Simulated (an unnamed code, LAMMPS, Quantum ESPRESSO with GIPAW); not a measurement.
# What 23Na and 31P NMR sees in a model phosphosilicate glass

The model is a phosphosilicate glass of 26 atoms, P2Si3Ca2Na4O15, relaxed by DFT.

```
P Si Ca Na O
1.0
     7.37422    0.24528    0.61103
     0.24528    7.13452   -0.21358
     0.61103   -0.21358    7.14178
P Si Ca Na O
2 3 2 4 15
Direct
  0.77624 0.11589 0.45977
  0.12307 0.91596 0.86479
  0.13572 0.20748 0.57092
  0.32778 0.45693 0.29380
  0.89456 0.57107 0.79211
  0.79137 0.60589 0.33085
  0.69470 0.23296 0.01400
  0.49401 0.42906 0.65601
  0.24136 0.84010 0.27825
  0.52330 0.85916 0.66420
  0.11138 0.33595 0.03865
  0.41015 0.35383 0.08406
  0.97588 0.04864 0.98651
  0.04145 0.37858 0.71850
  0.72843 0.92758 0.37915
  0.82724 0.52352 0.00858
  0.74137 0.60684 0.66384
  0.11575 0.54143 0.30064
  0.68944 0.15481 0.67153
  0.03635 0.74807 0.76828
  0.73778 0.27798 0.33652
  0.28602 0.84688 0.95076
  0.21525 0.03099 0.68675
  0.31801 0.26780 0.44017
  0.00043 0.10112 0.44576
  0.45267 0.60591 0.38434
```

Atoms are numbered through the whole cell, in this order.

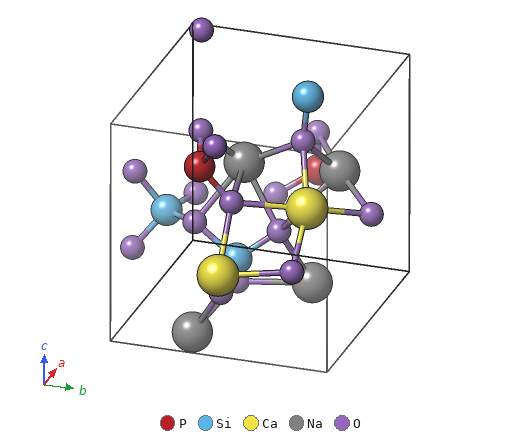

The relaxed model (phosphorus red, silicon blue, calcium yellow, sodium grey, oxygen purple). Bonds to atoms that aren't drawn are left out. Some periodic images of atoms are drawn too.

| atom | surroundings | further | mean bond (Å) | bridge angle (°) |
| --- | --- | --- | --- | --- |
| P1 | Q1 | next 1 Si | 1.562 | 132 |
| P2 | Q2 | next 2 Si | 1.560 | 141 |
| Na8 | Na[5] | - | 2.473 | - |
| Na9 | Na[4] | - | 2.437 | - |
| Na10 | Na[6] | - | 2.504 | - |
| Na11 | Na[5] | - | 2.387 | - |

Estimate the calculated NMR parameters of the sites listed (PBE; shieldings by GIPAW, field gradients by a separate PAW run).

Shifts follow from reference lines fitted to measured solids with this functional and these files. 23Na: δ = (558.5 − σ) / 1.367, zero at aqueous Na+, fitted to 5 measured sites in Na2S, Na2Si2O5, NaCl, NaF and NaOH, with a scatter of 2.9 ppm (standard error over the points kept); 31P: δ = (280.8 − σ) / 1.327, zero at 85 % H3PO4, fitted to 6 measured sites in AlPO4, BPO4, CaHPO4·2H2O, GaPO4, Li3PO4 and NH4H2PO4, with a scatter of 0.93 ppm (standard error over the points kept). Those crystals were relaxed in atoms and cell by the unnamed code on the PAW set used for this model (soft_1). The σ that goes into the lines is σ_iso plus the shape term of a spherical sample, 7.2 ppm here. No line is used for 43Ca: fewer than four measured compounds were at hand. Of the shifts, some of 23Na (fitted from 7.17 to 49.8 ppm) lie beyond the fitted range, where the error can exceed the scatter.

σ_iso holds no macroscopic shape term. C_Q is for 23Na.

| atom | σ_iso (ppm) | span (ppm) | δ_iso (ppm) | C_Q (MHz) | η_Q |
| --- | --- | --- | --- | --- | --- |
| P1 | 283.4 | 143.6 | -7.4 | - | - |
| P2 | 293.2 | 215.0 | -14.8 | - | - |
| Na8 | 545.3 | 21.1 | 4.4 | 3.10 | 0.41 |
| Na9 | 548.5 | 27.1 | 2.1 | -2.20 | 0.35 |
| Na10 | 547.4 | 25.1 | 2.8 | 2.61 | 0.71 |
| Na11 | 528.2 | 39.4 | 16.9 | 3.91 | 0.97 |

The mean 31P shift falls with the number of bridging anions, by 7 ppm per bridge from Q1 to Q2, the order on which Qn assignments rest, though with so few atoms angles weigh in as well. A cell this small, quenched at 20 K/ps, samples local units but gives no reliable shares of them. Strain and the lack of motion tend to raise the couplings of tetrahedral and modifier sites above measured ones. The k mesh (2×2×2, shifted) is coarse and was not converged for this cell.

Measured cost of this study's runs, whether or not they are used above (PBE, Na4Ca2Si3P2O15, 26 atoms, k-mesh 2×2×2), on shared hosts:

| program | run | cutoff | hardware | wall time |
| --- | --- | --- | --- | --- |
| unnamed code | SCF and fields at the nuclei | 420 eV | 4 threads of Arm Neoverse V1 | 10 s |

Each time is that of one step. Some steps read the files of earlier runs, which need not all be listed here.

[Logs are printed without paths, hosts, clocks, repeated set-up lines and the standing remarks that a program may print on its own settings, such as how far it seeks lower states.]

[Hosts, paths, dates, database ids (printed as entryN), source tags and the programs' standing remarks are cut or masked in the printed files.]

[Where a shifted k mesh is named, it is that of the shielding runs; field gradients and relaxations by the unnamed code can have run on the unshifted mesh.]

[This study's Quantum ESPRESSO runs used a patched development version (8.0dev).]
